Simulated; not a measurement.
# CuPt6: a trial structure relaxed, part 2 of 3

Aim: relax a trial structure of CuPt6 and see where it ends.

DFT PBE, scalar-relativistic, plane waves, PAW. Earlier steps stand in the parts before.

### Step 3. Coarse relaxation

Edit input.yaml of step 2 so:

```diff
@@ -26 +26,6 @@
   eigenvalues: true
+relax:
+  adjacent_minimum: "off"
+  f_tol: 0.04
+  max_steps: 70
+  cell: { stress_tol: 0.4 }
```

The run is started by

```
> dft run input.yaml --threads 1 --pin off --max-ram 2560MiB --backend cpu --events-out ev --progress --plain --runs-dir out
```

Standard output:

```text
Warning: RAYON_NUM_THREADS=1 ignored (pool sized by the plan → 1); use --threads N
Engine: dft, x86_64-unknown-linux-gnu
Pseudopotentials: kind: paw
Pseudopotential: Cu, paw, valence charge 19, recommended cutoff 420 eV (normal), Cu.paw
Pseudopotential: Pt, paw, valence charge 18, recommended cutoff 420 eV (normal), Pt.paw
Functional definition: PBE
  parameter kappa = 0.804
  parameter beta = 0.06672455060314922
  exchange = pbe_x(kappa = kappa, mu = beta*pi^2/3)
  correlation = pbe_c(beta = beta)
Crystal: 7 atoms, lattice volume = 115.963 Å³
Basis set: ecut = 420 eV, 2229 PW (Γ), exchange–correlation on 80×80×80 points (8 copies of the dense FFT grid, shifted against one another)
Bands: 77, of which v1, the nominal top of the filled ones, is band 64 counted from 1 (63 counted from 0)
Symmetry: 48 space group operations
Space group: Fm-3m (ITA 225), of the structure as read, at distance tolerance 4.9e-5 Å
k-points: 8 of 64
Non-local potential: Cu, projectors of the file, l = 0: 3, l = 1: 2, l = 2: 3, l = 3: 1
Non-local potential: Pt, projectors of the file, l = 0: 3, l = 1: 2, l = 2: 2, l = 3: 1
PAW form: soft (Blöchl's): semilocal exchange-correlation on the pseudo side does not see the compensation charge
PAW one-centre angular grid: Cu, 590 points (default); XC on 64 Gauss nodes
PAW one-centre angular grid: Pt, 590 points (default); XC on 64 Gauss nodes
Initial density: superposition of atomic densities (neutral atoms: chi_scale 0, normalization atom), corrected by the library's trained network
Initial wavefunctions: pseudopotential atomic-orbital guess
Functional: x = pbe(κ = 0.804, μ = 0.2195149727645171), c = pbe(β = 0.06672455060314922)
SCF iter   1: F=—  HF=-81685.851281 eV  |F-HF|=—  |Δ(HF+E_count)|=         —  Δρ=2.73e-2  dr2=6.02e-1  ethr=1.77e-3  ⟨swp⟩=7.0  Hψ=2729  notcnv=0  defer=1
preconditioner: auto → LDOS  [insulator: Δε(μ)=0.134 eV  Ē_g=11.181 eV  σ=0.100 eV  W_gap=0.57  n_scr=50 (ndim 8)  ℏωp=29.1 eV  f_vac=0.067  D(μ)=3.48/eV (n_scr^D=26)  ε∞_Penn≈7.8  β→1.0]
SCF iter   2: F=—  HF=-81686.106695 eV  |F-HF|=—  |Δ(HF+E_count)|=   2.55e-1  Δρ=1.60e-2  dr2=2.74e-1  ethr=4.74e-4  ⟨swp⟩=3.1  Hψ=1274  notcnv=0  defer=40
SCF iter   3: F=—  HF=-81686.024967 eV  |F-HF|=—  |Δ(HF+E_count)|=   8.17e-2  Δρ=5.45e-3  dr2=4.88e-2  ethr=2.16e-4  ⟨swp⟩=2.1  Hψ=1045  notcnv=0  defer=40
SCF iter   4: F=—  HF=-81686.016485 eV  |F-HF|=—  |Δ(HF+E_count)|=   8.48e-3  Δρ=1.51e-3  dr2=3.19e-3  ethr=3.84e-5  ⟨swp⟩=2.0  Hψ=960  notcnv=0  defer=40
SCF iter   5: F=—  HF=-81686.015846 eV  |F-HF|=—  |Δ(HF+E_count)|=   6.39e-4  Δρ=1.05e-3  dr2=8.35e-4  ethr=2.51e-6  ⟨swp⟩=2.0  Hψ=1058  notcnv=0  defer=40
SCF iter   6: F=—  HF=-81686.015737 eV  |F-HF|=—  |Δ(HF+E_count)|=   1.09e-4  Δρ=3.58e-4  dr2=1.24e-4  ethr=6.58e-7  ⟨swp⟩=2.0  Hψ=825  notcnv=0  defer=40
SCF iter   7: F=—  HF=-81686.015731 eV  |F-HF|=—  |Δ(HF+E_count)|=   5.78e-6  Δρ=1.22e-4  dr2=1.28e-5  ethr=9.77e-8  ⟨swp⟩=2.0  Hψ=679  notcnv=0  defer=40
SCF iter   8: F=—  HF=-81686.015713 eV  |F-HF|=—  |Δ(HF+E_count)|=   1.85e-5  Δρ=1.21e-5  dr2=9.16e-8  ethr=7.87e-11  ⟨swp⟩=10.6  Hψ=2981  notcnv=0
SCF iter   9: F=-81686.015713 eV  HF=-81686.015713 eV  |F-HF|=2.53e-9  |Δ(HF+E_count)|=   6.56e-8  Δρ=1.84e-6  dr2=2.60e-9  ethr=7.21e-11  ⟨swp⟩=3.5  Hψ=2122  notcnv=0
SCF 1 converged in 9 iterations: F = -81686.015713 eV  dr2 = 2.60e-9
relax step   1: F+E_penalty+E_count = -81686.01571276 eV  Δ(F+E_penalty+E_count) = +0.000e0 eV  max|allowed force component| = 8.162e1 eV/Å  Δτ_max = 0.0000 Å  P = +310.549 GPa  Ω = 115.963 Å³  (9 SCF iters, dr2 threshold 1.00e-7 eV, accepted)
Crystal: 7 atoms, lattice volume = 124.316 Å³
Basis set: ecut = 420 eV, 2421 PW (Γ), exchange–correlation on 80×80×80 points (8 copies of the dense FFT grid, shifted against one another)
Initial density: handed on by an earlier stage of this run
Initial wavefunctions: those handed on with the density
iter 1 solved again at ethr=2.25e-3 eV; its pass at ethr=3.10e-3 eV (dr2=2.86e0 eV) is discarded
SCF iter   1: F=—  HF=-81746.443503 eV  |F-HF|=—  |Δ(HF+E_count)|=         —  Δρ=6.59e-2  dr2=2.87e0  ethr=2.25e-3  ⟨swp⟩=1.2  Hψ=2983  notcnv=0
preconditioner: auto → LDOS  [metal: Δε(μ)=0.064 eV  Ē_g=9.049 eV  σ=0.100 eV  W_gap=0.35  n_scr=50 (ndim 8)  ℏωp=28.1 eV  f_vac=0.083  D(μ)=8.32/eV (n_scr^D=88)  β→1.0]
SCF iter   2: F=—  HF=-81746.380476 eV  |F-HF|=—  |Δ(HF+E_count)|=   6.30e-2  Δρ=2.80e-2  dr2=5.37e-1  ethr=2.25e-3  ⟨swp⟩=3.0  Hψ=1130  notcnv=0
SCF iter   3: F=—  HF=-81746.245205 eV  |F-HF|=—  |Δ(HF+E_count)|=   1.35e-1  Δρ=7.04e-3  dr2=1.37e-1  ethr=4.23e-4  ⟨swp⟩=2.0  Hψ=1219  notcnv=0  defer=52
SCF iter   4: F=—  HF=-81746.223807 eV  |F-HF|=—  |Δ(HF+E_count)|=   2.14e-2  Δρ=1.10e-2  dr2=1.12e-1  ethr=1.08e-4  ⟨swp⟩=2.0  Hψ=1128  notcnv=0  defer=52
SCF iter   5: F=—  HF=-81746.217379 eV  |F-HF|=—  |Δ(HF+E_count)|=   6.43e-3  Δρ=8.75e-3  dr2=6.59e-2  ethr=8.85e-5  ⟨swp⟩=1.0  Hψ=564  notcnv=0  defer=52
SCF iter   6: F=—  HF=-81746.208818 eV  |F-HF|=—  |Δ(HF+E_count)|=   8.56e-3  Δρ=3.03e-3  dr2=7.87e-3  ethr=5.19e-5  ⟨swp⟩=2.0  Hψ=690  notcnv=0  defer=52
SCF iter   7: F=—  HF=-81746.207868 eV  |F-HF|=—  |Δ(HF+E_count)|=   9.50e-4  Δρ=7.72e-4  dr2=5.47e-4  ethr=6.20e-6  ⟨swp⟩=2.0  Hψ=700  notcnv=0  defer=52
SCF iter   8: F=—  HF=-81746.207840 eV  |F-HF|=—  |Δ(HF+E_count)|=   2.77e-5  Δρ=1.02e-4  dr2=7.92e-6  ethr=4.31e-7  ⟨swp⟩=2.0  Hψ=720  notcnv=0  defer=52
SCF iter   9: F=-81746.207842 eV  HF=-81746.207842 eV  |F-HF|=1.22e-7  |Δ(HF+E_count)|=   1.45e-6  Δρ=2.50e-5  dr2=4.36e-7  ethr=5.51e-10  ⟨swp⟩=8.9  Hψ=3043  notcnv=0
SCF 2 converged in 9 iterations: F = -81746.207842 eV  dr2 = 4.36e-7
relax step   2: F+E_penalty+E_count = -81746.20784165 eV  Δ(F+E_penalty+E_count) = -6.019e1 eV  max|allowed force component| = 1.755e1 eV/Å  Δτ_max = 0.1950 Å  P = +79.902 GPa  Ω = 124.316 Å³  energy of the carried Pulay correction = -1.102e-2 eV  (9 SCF iters, dr2 threshold 7.00e-7 eV, accepted)
Crystal: 7 atoms, lattice volume = 133.054 Å³
Basis set: ecut = 420 eV, 2637 PW (Γ), exchange–correlation on 80×80×80 points (8 copies of the dense FFT grid, shifted against one another)
iter 1 solved again at ethr=2.56e-4 eV; its pass at ethr=3.10e-3 eV (dr2=3.25e-1 eV) is discarded
SCF iter   1: F=—  HF=-81753.423381 eV  |F-HF|=—  |Δ(HF+E_count)|=         —  Δρ=1.85e-2  dr2=3.22e-1  ethr=2.56e-4  ⟨swp⟩=1.9  Hψ=2865  notcnv=0
preconditioner: auto → LDOS  [metal: Δε(μ)=0.033 eV  Ē_g=8.330 eV  σ=0.100 eV  W_gap=0.18  n_scr=58 (ndim 8)  ℏωp=27.1 eV  f_vac=0.091  D(μ)=13.55/eV (n_scr^D=168)  β→1.0]
SCF iter   2: F=—  HF=-81753.404333 eV  |F-HF|=—  |Δ(HF+E_count)|=   1.90e-2  Δρ=1.12e-2  dr2=8.83e-2  ethr=2.54e-4  ⟨swp⟩=2.0  Hψ=992  notcnv=0
SCF iter   3: F=—  HF=-81753.388790 eV  |F-HF|=—  |Δ(HF+E_count)|=   1.55e-2  Δρ=2.53e-3  dr2=1.96e-2  ethr=6.95e-5  ⟨swp⟩=2.0  Hψ=1243  notcnv=0  defer=16
SCF iter   4: F=—  HF=-81753.386313 eV  |F-HF|=—  |Δ(HF+E_count)|=   2.48e-3  Δρ=4.43e-3  dr2=2.13e-2  ethr=1.55e-5  ⟨swp⟩=2.0  Hψ=1123  notcnv=0  defer=16
SCF iter   5: F=—  HF=-81753.386050 eV  |F-HF|=—  |Δ(HF+E_count)|=   2.63e-4  Δρ=4.10e-3  dr2=1.64e-2  ethr=1.55e-5  ⟨swp⟩=1.0  Hψ=564  notcnv=0  defer=16
SCF iter   6: F=—  HF=-81753.384314 eV  |F-HF|=—  |Δ(HF+E_count)|=   1.74e-3  Δρ=1.17e-3  dr2=1.34e-3  ethr=1.29e-5  ⟨swp⟩=2.0  Hψ=667  notcnv=0  defer=16
SCF iter   7: F=—  HF=-81753.384162 eV  |F-HF|=—  |Δ(HF+E_count)|=   1.52e-4  Δρ=3.71e-4  dr2=1.37e-4  ethr=1.05e-6  ⟨swp⟩=2.0  Hψ=677  notcnv=0  defer=16
SCF iter   8: F=—  HF=-81753.384152 eV  |F-HF|=—  |Δ(HF+E_count)|=   1.03e-5  Δρ=5.00e-5  dr2=1.70e-6  ethr=1.08e-7  ⟨swp⟩=2.0  Hψ=742  notcnv=0  defer=16
SCF iter   9: F=-81753.384153 eV  HF=-81753.384153 eV  |F-HF|=1.78e-7  |Δ(HF+E_count)|=   1.19e-6  Δρ=1.68e-5  dr2=2.27e-7  ethr=5.51e-10  ⟨swp⟩=9.4  Hψ=2879  notcnv=0
SCF 3 converged in 9 iterations: F = -81753.384153 eV  dr2 = 2.27e-7
relax step   3: F+E_penalty+E_count = -81753.38415307 eV  Δ(F+E_penalty+E_count) = -7.176e0 eV  max|allowed force component| = 8.002e0 eV/Å  Δτ_max = 0.0538 Å  P = +36.646 GPa  Ω = 133.054 Å³  energy of the carried Pulay correction = -2.175e-2 eV  (9 SCF iters, dr2 threshold 7.00e-7 eV, accepted)
[... 15 lines left out ...]
relax step   4: F+E_penalty+E_count = -81756.82542651 eV  Δ(F+E_penalty+E_count) = -3.441e0 eV  max|allowed force component| = 4.281e-1 eV/Å  Δτ_max = 0.1007 Å  P = -3.797 GPa  Ω = 153.043 Å³  energy of the carried Pulay correction = -4.372e-2 eV  (10 SCF iters, dr2 threshold 7.00e-7 eV, accepted)
[... 13 lines left out ...]
relax step   5: F+E_penalty+E_count = -81756.87539391 eV  Δ(F+E_penalty+E_count) = -4.997e-2 eV  max|allowed force component| = 1.526e-1 eV/Å  Δτ_max = 0.0048 Å  P = -1.650 GPa  Ω = 150.800 Å³  energy of the carried Pulay correction = -4.142e-2 eV  (8 SCF iters, dr2 threshold 7.00e-7 eV, accepted)
[... 10 lines left out ...]
relax step   6: F+E_penalty+E_count = -81756.88684681 eV  Δ(F+E_penalty+E_count) = -1.145e-2 eV  max|allowed force component| = 4.815e-3 eV/Å  Δτ_max = 0.0018 Å  P = -0.034 GPa  Ω = 149.131 Å³  energy of the carried Pulay correction = -3.968e-2 eV  (6 SCF iters, dr2 threshold 7.00e-7 eV, accepted)
[... 14 lines left out ...]
relax step   7: F+E_penalty+E_count = -81756.92603505 eV  Δ(F+E_penalty+E_count) = -3.919e-2 eV  max|allowed force component| = 8.000e-3 eV/Å  Δτ_max = 0.0000 Å  P = +0.449 GPa  Ω = 149.131 Å³  stress off target by 4.49e-1 GPa  SCF on the basis re-selected at this cell (its energy is not comparable with the rows above)  (10 SCF iters)
[... 10 lines left out ...]
relax step   8: F+E_penalty+E_count = -81756.92661217 eV  Δ(F+E_penalty+E_count) = -5.771e-4 eV  max|allowed force component| = 1.524e-3 eV/Å  Δτ_max = 0.0005 Å  P = +0.041 GPa  Ω = 149.645 Å³  energy of the carried Pulay correction = -1.965e-4 eV  (5 SCF iters, dr2 threshold 5.05e-7 eV, accepted)
iter 1 solved again at ethr=2.17e-7 eV; its pass at ethr=3.10e-3 eV (dr2=2.75e-4 eV) is discarded
SCF iter   1: F=—  HF=-81756.926565 eV  |F-HF|=—  |Δ(HF+E_count)|=         —  Δρ=7.74e-5  dr2=5.97e-7  ethr=2.17e-7  ⟨swp⟩=3.6  Hψ=3802  notcnv=0
preconditioner: auto → LDOS  [metal: Δε(μ)=0.092 eV  Ē_g=7.340 eV  σ=0.100 eV  W_gap=0.48  n_scr=58 (ndim 8)  ℏωp=25.6 eV  f_vac=0.106  D(μ)=13.92/eV (n_scr^D=168)  β→1.0]
SCF iter   2: F=—  HF=-81756.926793 eV  |F-HF|=—  |Δ(HF+E_count)|=   2.29e-4  Δρ=8.78e-6  dr2=2.34e-7  ethr=4.70e-10  ⟨swp⟩=2.9  Hψ=1186  notcnv=0
SCF iter   3: F=—  HF=-81756.926793 eV  |F-HF|=—  |Δ(HF+E_count)|=   2.88e-7  Δρ=1.78e-5  dr2=3.35e-7  ethr=1.85e-10  ⟨swp⟩=2.0  Hψ=1122  notcnv=0
SCF iter   4: F=—  HF=-81756.926793 eV  |F-HF|=—  |Δ(HF+E_count)|=   1.03e-7  Δρ=7.66e-6  dr2=6.37e-8  ethr=1.85e-10  ⟨swp⟩=2.0  Hψ=792  notcnv=0
SCF iter   5: F=—  HF=-81756.926793 eV  |F-HF|=—  |Δ(HF+E_count)|=   1.50e-7  Δρ=2.84e-6  dr2=1.00e-8  ethr=5.01e-11  ⟨swp⟩=2.0  Hψ=736  notcnv=0
SCF iter   6: F=-81756.926793 eV  HF=-81756.926793 eV  |F-HF|=4.51e-10  |Δ(HF+E_count)|=   5.86e-9  Δρ=1.10e-6  dr2=1.36e-9  ethr=3.53e-12  ⟨swp⟩=4.6  Hψ=1928  notcnv=0
SCF 9 converged in 6 iterations: F = -81756.926793 eV  dr2 = 1.36e-9
relax step   9: F+E_penalty+E_count = -81756.92679313 eV  Δ(F+E_penalty+E_count) = -1.810e-4 eV  max|allowed force component| = 1.431e-3 eV/Å  Δτ_max = 0.0000 Å  P = +0.039 GPa  Ω = 149.645 Å³  stress off target by 3.93e-2 GPa  SCF on the basis re-selected at this cell (its energy is not comparable with the rows above)  (6 SCF iters)
basis re-selected at this cell: Δ(F+E_penalty+E_count) = -1.810e-4 eV, ΔP = -0.002 GPa vs the last step (what re-selecting the basis moved, of the pressure what is left beyond the Pulay correction that the steps carried, after the strain that the cell walked since its last selection, with what the two solves' SCF thresholds leave and, on support functions, any second-order correction that the steps lacked; it is no measure of the basis error at this ecutwfc). This SCF's stress stands 3.93e-2 GPa from its target on what of the cell is left free (relax.cell.stress_tol is 4.00e-1 GPa) and its largest allowed force component is 1.43e-3 eV/Å (relax.f_tol is 4.00e-2 eV/Å): within both
SCF converged after 6 iterations
Free energy (F): -81756.926793 eV
Harris-Foulkes:  -81756.926793 eV  (|F-HF|=4.51e-10)
Internal energy: -81756.857169 eV  (E = F + TS)
E sigma→0 (E₀):  -81756.891981 eV
Entropy (-TS):   -0.069624 eV (-9.946 meV/atom)
Fermi energy:    13.314425 eV
--- Per-component energies (eV) ---
  E_band       = -2197.889594
  E_kinetic    = 4117.819467
  E_local      = -19932.500140  (includes V_loc(G=0)·N_el)
  E_nonlocal   = 1588.474565
  E_hartree    = 8062.597012
  E_xc         = -1652.427621
  E_vxc        = -1921.401024  (∫ρ·V_xc dr)
  E_paw        = -58382.787817  (= ΣΔE_a)
  E_vpaw       = -2175.476112  (= ΣTr[D̂ρ^β])
  E_aug_tail   = 0.001417  (compensation charges beyond the density's cutoff)
  E_ewald      = -15558.034053
  E_smearing   = -0.069624  (= −TS)
  E_closure    = -0.000000  (closes the sum)
  Σ components = -81756.926793   (vs F -81756.926793, Δ=0.00e0)
--- Forces (eV/Å), atoms counted from 1 ---
  atom   1  Cu     0.00000000    -0.00000000     0.00000000
  atom   2  Pt    -0.00143102    -0.00000000    -0.00000000
  atom   3  Pt     0.00143102     0.00000000     0.00000000
  atom   4  Pt    -0.00000000    -0.00143102    -0.00000000
  atom   5  Pt     0.00000000     0.00143102    -0.00000000
  atom   6  Pt    -0.00000000    -0.00000000    -0.00143102
  atom   7  Pt     0.00000000     0.00000000     0.00143102
  max |Σ_I F_I| component: 3.70e-17 eV/Å
--- Stress (GPa, compression-positive) ---
        0.039259      -0.000000       0.000000
        0.000000       0.039259       0.000000
        0.000000      -0.000000       0.039259
  P = ⅓ Tr σ = 0.0393 GPa (0.393 kbar)
--- Band table (eV; the first three rows and the last of 8) ---
  k-point 0: bands = ["-99.5106", "-84.5005", "-84.4774", "-84.4774", "-84.4774", "-84.4659", "-84.4659", "-56.8789", "-56.8789", "-56.8789", "-39.1582", "-38.9645", "-38.9645", "-38.9645", "-38.7860", "-38.7860", "-38.7243", "-38.7243", "-38.7243", "-38.5815", "-38.5815", "-38.5815", "-38.5639", "-38.5639", "-38.5639", "-38.4822", "-38.4822", "-38.4822", "5.1440", "7.9198", "7.9198", "7.9198", "8.2188", "8.2188", "8.2188", "8.4600", "9.1112", "9.1112", "9.3672", "9.6125", "9.6125", "10.4168", "10.4168", "10.4168", "10.8223", "10.8223", "10.8223", "11.2945", "11.2945", "11.2945", "11.9030", "12.0296", "12.0296", "12.0296", "12.6161", "12.6161", "13.3966", "13.3966", "13.3966", "13.5643", "13.5643", "13.7284", "13.7284", "13.7284", "13.7520", "15.8870", "15.8870", "15.8870", "15.8920", "15.8920", "15.8920", "16.8171", "16.8171", "16.8171", "19.7947", "19.7947", "21.8227"]
  k-point 1: bands = ["-99.5106", "-84.5002", "-84.4777", "-84.4772", "-84.4772", "-84.4660", "-84.4660", "-56.8789", "-56.8789", "-56.8789", "-39.1493", "-38.9697", "-38.9590", "-38.9590", "-38.7887", "-38.7887", "-38.7210", "-38.7201", "-38.7201", "-38.5845", "-38.5845", "-38.5785", "-38.5714", "-38.5644", "-38.5644", "-38.4860", "-38.4860", "-38.4853", "5.5616", "7.6197", "8.1415", "8.1415", "8.3850", "8.4797", "8.4797", "8.7465", "9.2175", "9.2175", "9.5349", "9.7484", "9.7484", "10.1183", "10.1251", "10.1251", "10.6532", "10.7600", "10.8084", "10.8084", "11.3851", "11.3851", "11.6712", "11.8197", "11.9966", "11.9966", "12.5048", "12.5048", "12.6778", "12.6778", "12.9665", "12.9665", "13.2187", "13.2217", "13.2217", "13.4859", "13.7319", "14.7900", "15.6307", "15.6307", "16.3342", "16.3519", "16.3519", "17.8448", "17.8448", "18.7767", "21.4457", "21.4457", "22.6735"]
  k-point 2: bands = ["-99.5106", "-84.4999", "-84.4780", "-84.4771", "-84.4771", "-84.4662", "-84.4662", "-56.8789", "-56.8789", "-56.8789", "-39.1398", "-38.9755", "-38.9532", "-38.9532", "-38.7918", "-38.7918", "-38.7173", "-38.7156", "-38.7156", "-38.5884", "-38.5884", "-38.5793", "-38.5754", "-38.5642", "-38.5642", "-38.4899", "-38.4899", "-38.4885", "6.4035", "6.9022", "8.3326", "8.3326", "8.8197", "8.8739", "9.0011", "9.0011", "9.2527", "9.2527", "9.4171", "9.8434", "9.9793", "9.9793", "10.0547", "10.0547", "10.3275", "10.5347", "10.5347", "10.9336", "10.9336", "10.9832", "11.2274", "11.3678", "12.0601", "12.0601", "12.1716", "12.1716", "12.4754", "12.4754", "12.5334", "12.5334", "12.7327", "12.8381", "12.8381", "13.4639", "13.7203", "15.0368", "15.7708", "15.7708", "16.2091", "16.2284", "16.2284", "19.5607", "19.5607", "20.1417", "21.4560", "21.4560", "22.7178"]
  k-point 7: bands = ["-99.5106", "-84.4997", "-84.4774", "-84.4774", "-84.4774", "-84.4665", "-84.4661", "-56.8789", "-56.8789", "-56.8789", "-39.1364", "-38.9612", "-38.9551", "-38.9551", "-38.8018", "-38.7898", "-38.7167", "-38.7167", "-38.7086", "-38.5837", "-38.5836", "-38.5836", "-38.5727", "-38.5727", "-38.5693", "-38.4969", "-38.4893", "-38.4893", "6.4744", "7.4192", "8.5620", "8.5620", "8.8577", "8.8673", "8.8673", "9.3042", "9.3816", "9.4750", "9.6748", "9.7950", "9.8744", "9.9638", "9.9638", "10.1362", "10.4408", "10.5697", "10.5697", "10.8043", "10.8073", "10.8073", "10.9524", "10.9524", "11.7121", "11.7761", "11.8334", "11.8334", "12.0543", "12.4163", "12.5149", "12.9138", "12.9188", "12.9188", "12.9728", "13.0511", "13.3540", "13.3540", "13.4174", "15.9828", "16.3659", "18.4539", "18.4539", "20.5906", "20.5906", "21.6612", "22.0242", "22.1024", "23.1112"]
--- Relaxed structure (7 steps of the walk, 7 accepted, 2 SCFs on fresh bases) ---
  F+E_penalty+E_count = -81756.92679313 eV   max|allowed force component| = 1.431e-3 eV/Å   (the final SCF, on the basis selected at the relaxed cell)
  cell:  # Å, volume = 149.6453 Å³
    - [9.813810904102577e-34, 4.213836653081377, 4.213836653081377]
    - [4.213836653081377, 1.9675654736280647e-33, 4.213836653081377]
    - [4.213836653081377, 4.213836653081377, 6.942444394820241e-34]
  atoms:
    - { symbol: Cu, position: [3.201389123969898e-20, -3.201389123969893e-20, -1.0519401135536882e-34] }
    - { symbol: Pt, position: [0.27846873857998555, 0.7215312614200143, 0.7215312614200142] }
    - { symbol: Pt, position: [0.7215312614200144, 0.2784687385799854, 0.2784687385799854] }
    - { symbol: Pt, position: [0.7215312614200143, 0.27846873857998555, 0.7215312614200142] }
    - { symbol: Pt, position: [0.2784687385799854, 0.7215312614200144, 0.2784687385799854] }
    - { symbol: Pt, position: [0.7215312614200143, 0.7215312614200143, 0.27846873857998555] }
    - { symbol: Pt, position: [0.2784687385799854, 0.2784687385799854, 0.7215312614200144] }
```

Wall time 47 s (1 thread of Intel Xeon Platinum 8259CL at 2.50GHz (Skylake/Cascade Lake), shared host); peak memory 0.52 GiB.

Relaxation path:

```
step  E - E(step 1) (eV/cell)  largest force component (eV/Å)  pressure (GPa)  volume (Å³)
   1                   0.0000                         81.6166          310.55       115.96
   2                 -60.1921                         17.5503           79.90       124.32
   3                 -67.3684                          8.0025           36.65       133.05
   4                 -70.8097                          0.4281           -3.80       153.04
   5                 -70.8597                          0.1526           -1.65       150.80
   6                 -70.8711                          0.0048           -0.03       149.13
   7                 -70.9103                          0.0080            0.45       149.13
   8                 -70.9109                          0.0015            0.04       149.65
   9                 -70.9111                          0.0014            0.04       149.65
```

Step 1 is the start. Steps 7, 9 each repeat the geometry before them on a plane-wave basis chosen anew, so the energy can jump there without any move.

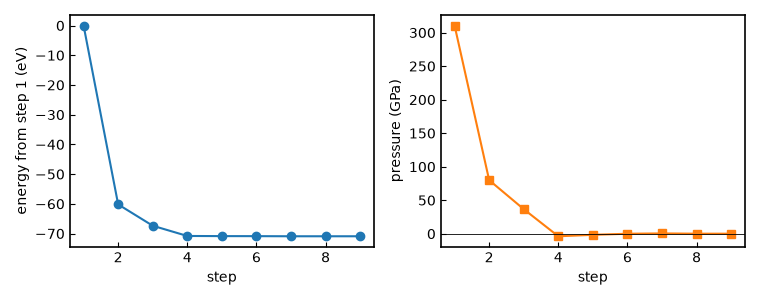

Energy and pressure along the relaxation.

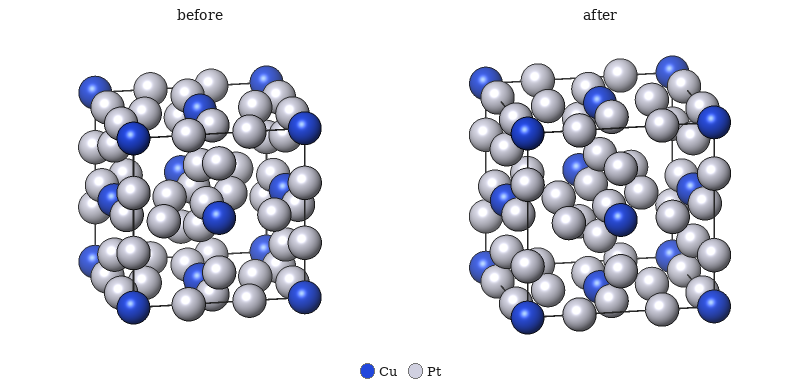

Before and after, at one scale.

Lengths and angles in the start's conventional setting:

|  | before | after | change |
| --- | --- | --- | --- |
| a (Å) | 7.741 | 8.428 | +8.9 % |
| b (Å) | 7.741 | 8.428 | +8.9 % |
| c (Å) | 7.741 | 8.428 | +8.9 % |
| volume (Å³/atom) | 16.57 | 21.38 | +29.0 % |
| shortest distance (Å) | 1.941 | 2.347 | +20.9 % |
| space group (0.01 Å) | Fm-3m | Fm-3m | same |

Forces and stress were held to the start's 48 operations: a distortion of lower symmetry was not tested.

(Part 2 of 3 ends here.)
